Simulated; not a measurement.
# K at a quarter monolayer on different metals

How does the change of the work function by K depend on the metal face under it?

Set-up. Plane waves with PAW datasets (the program's set soft_2), PBE; unreconstructed slabs of 4 layers at the tabulated experimental lattice constant with the lower two held, one adsorbate in a 2×2 cell relaxed from the site named, 6×6 k-points (12×12 for the clean 1×1 cell), 18 Å of vacuum, dipole correction. The dipole per adsorbate is the change of the cell's dipole; electronegativities are Pauling's.

What came out:

| system | starting site | electronegativity, adsorbate less metal | clean (eV) | covered (eV) | change (eV) | dipole per adsorbate (D) |
| --- | --- | --- | --- | --- | --- | --- |
| K/Pt(100) | hollow | −1.46 | 5.66 | 1.41 | −4.25 | +3.48 |
| K/Pt(111) | fcc | −1.46 | 5.70 | 1.56 | −4.14 | +2.92 |
| K/Ir(111) | fcc | −1.38 | 5.49 | 1.72 | −3.76 | +2.56 |
| K/Pd(111) | fcc | −1.38 | 5.27 | 1.63 | −3.64 | +2.53 |
| K/Rh(111) | fcc | −1.46 | 5.17 | 1.66 | −3.51 | +2.33 |
| K/Au(111) | fcc | −1.72 | 5.16 | 1.71 | −3.46 | +2.70 |
| K/Ru(0001) | fcc | −1.38 | 5.05 | 1.67 | −3.38 | +2.27 |
| K/Ta(110) | hollow | −0.68 | 4.77 | 1.46 | −3.30 | +2.69 |
| K/W(110) | hollow | −1.54 | 4.84 | 1.61 | −3.23 | +2.43 |
| K/Ni(111) | fcc | −1.09 | 5.07 | 2.01 | −3.07 | +1.74 |
| K/Ni(100) | hollow | −1.09 | 4.88 | 1.84 | −3.05 | +2.01 |
| K/Mo(110) | hollow | −1.34 | 4.60 | 1.65 | −2.95 | +2.16 |
| K/Nb(110) | hollow | −0.78 | 4.49 | 1.58 | −2.91 | +2.37 |
| K/Co(0001) | fcc | −1.06 | 4.93 | 2.06 | −2.87 | +1.65 |
| K/Ti(0001) | fcc | −0.72 | 4.37 | 1.63 | −2.75 | +2.19 |
| K/Hf(0001) | fcc | −0.48 | 4.33 | 1.60 | −2.73 | +2.57 |
| K/Ag(111) | fcc | −1.11 | 4.47 | 1.88 | −2.59 | +1.97 |
| K/Ag(100) | hollow | −1.11 | 4.24 | 1.70 | −2.54 | +2.27 |

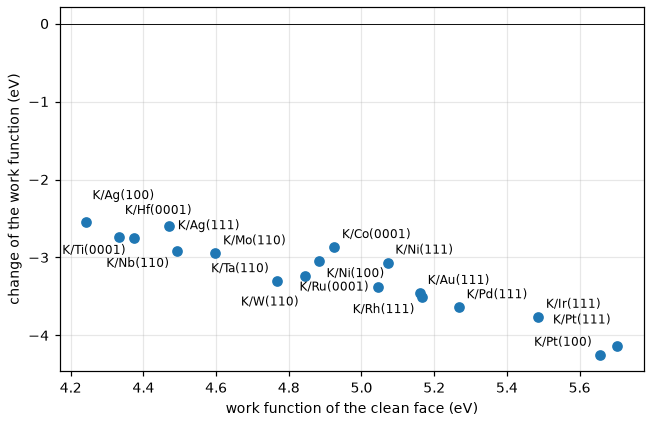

Change of the work function at 0.25 ML.

**Reading.** The change runs from −4.25 eV (K/Pt(100)) to −2.54 eV (K/Ag(100)); falls of over 0.15 eV: 18, rises: 0, in between: 0. The covered faces span 1.41 to 2.06 eV and the clean ones 4.24 to 5.70 eV; covered follows clean with a slope of −0.05, where 0 would mean that the adsorbate alone sets the work function and 1 a step that doesn't depend on the clean value; the points scatter about that line by 0.16 eV. A positive dipole has its positive end outwards. Worked for K/Pt(100): +3.48 D is +0.725 e·Å, one in 30.7 Å², and the Helmholtz step −180.95 V·Å × p/A is −4.26 eV against a change of −4.25 eV; what is left is a shift on the thin slab's other side.

Caveats: A quarter monolayer means unlike densities on unlike faces. One starting site was run; real layers may sit elsewhere, sink into the surface or rebuild it. Changes under about 0.15 eV are within the error of slabs this thin. Only Co and Ni were run with spin. The table is a selection: not every member that was run is listed.

Measured cost of this study's runs, whether or not they are used above (cutoff 420 eV), on shared hosts:

| run | level | formula | atoms | k-mesh | hardware | runs | wall time |
| --- | --- | --- | --- | --- | --- | --- | --- |
| relaxation of atoms | PBE | Pt; KPt36 | 4 to 37 | 4×4×1 to 12×12×1 | 4 threads of Intel Xeon Platinum 8259CL at 2.50GHz (Skylake/Cascade Lake) | 2 | 36 s to 14 min each |
| relaxation of atoms and DOS | PBE | KPt16; KPt8 | 17 to 18 | 6×6×1 | 4 threads of Intel Xeon Platinum 8259CL at 2.50GHz (Skylake/Cascade Lake) | 2 | 3.5 to 3.7 min each |
| relaxation of atoms | PBE | various | 4 to 37 | 4×4×1 to 12×12×1 | 4 threads of Arm Neoverse V1 | 8 | 17 s to 27 min each |
| relaxation of atoms and DOS | PBE | various | 17 | 6×6×1 | 4 threads of Arm Neoverse V1 | 6 | 2.9 to 8.6 min each |
| relaxation of atoms | PBE | various | 4 | 12×12×1 | 4 threads of Arm Neoverse V2 | 4 | 8.1 to 12 s each |
| relaxation of atoms and DOS | PBE | various | 17 | 6×6×1 | 4 threads of Arm Neoverse V2 | 4 | 2.1 to 2.6 min each |
| relaxation of atoms | PBE | Rh | 4 | 12×12×1 | 4 threads of Intel Xeon 6975P-C (Granite Rapids) | 1 | 4.3 s |
| relaxation of atoms and DOS | PBE | KRh16 | 17 | 6×6×1 | 4 threads of Intel Xeon 6975P-C (Granite Rapids) | 1 | 64 s |
| relaxation of atoms | PBE | Ru | 4 | 12×12×1 | 4 threads of AMD EPYC 7R43 (Zen 3) | 1 | 11 s |
| relaxation of atoms and DOS | PBE | KRu16 | 17 | 6×6×1 | 4 threads of AMD EPYC 7R43 (Zen 3) | 1 | 2.2 min |
| relaxation of atoms | PBE, spin-polarised | Ni | 4 | 12×12×1 | 4 threads of Arm Neoverse V2 | 1 | 23 s |
| relaxation of atoms and DOS | PBE, spin-polarised | KNi16 | 17 | 6×6×1 | 4 threads of Arm Neoverse V2 | 1 | 4.7 min |
| relaxation of atoms | PBE, spin-polarised | various | 4 to 37 | 4×4×1 to 12×12×1 | 4 threads of Arm Neoverse V1 | 4 | 36 s to 45 min each |
| relaxation of atoms and DOS | PBE, spin-polarised | KNi16; KCo16 | 17 | 6×6×1 | 4 threads of Arm Neoverse V1 | 2 | 6.3 to 8.9 min each |
| relaxation of atoms | PBE | Ti | 4 | 12×12×1 | 2 threads of Arm Neoverse N1 | 1 | 32 s |
| relaxation of atoms and DOS | PBE | KTi16 | 17 | 6×6×1 | 2 threads of Arm Neoverse N1 | 1 | 5.6 min |
| relaxation of atoms | PBE | Ag | 4 | 12×12×1 | 4 threads of AMD EPYC 9R14 (Zen 4) | 1 | 8.8 s |
| relaxation of atoms and DOS | PBE | KAg16 | 17 | 6×6×1 | 4 threads of AMD EPYC 9R14 (Zen 4) | 1 | 96 s |
